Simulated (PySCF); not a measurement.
```xyz
5
charge 0, multiplicity 1
Li   -1.2034   -2.6813   -0.4086
O    -0.2526   -1.3415   -0.4633
Si    0.4790    0.0497   -0.3575
C     0.4546    1.5665    0.2930
H     1.1259    2.4123    0.2093
```

Work out the structure from the coordinates.

It has 5 atoms: 1 carbon, 1 hydrogen, 1 lithium, 1 oxygen and 1 silicon (CHLiOSi). This geometry has Cs symmetry. All atoms lie on one plane. Coordination, clear cases only: 1 Si bent; 1 C bent.

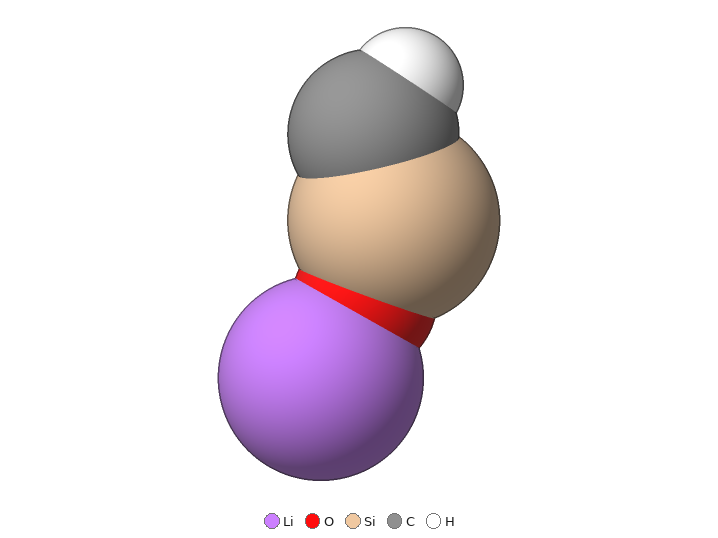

Simulated data, not a measurement (program: PySCF).

Time and hardware: the wB97M-V/def2-TZVPP run behind this (5 atoms in its input) took 2.4 min of wall time on 2 threads of AMD EPYC 7B13. The host was shared with other jobs, which can slow a run.
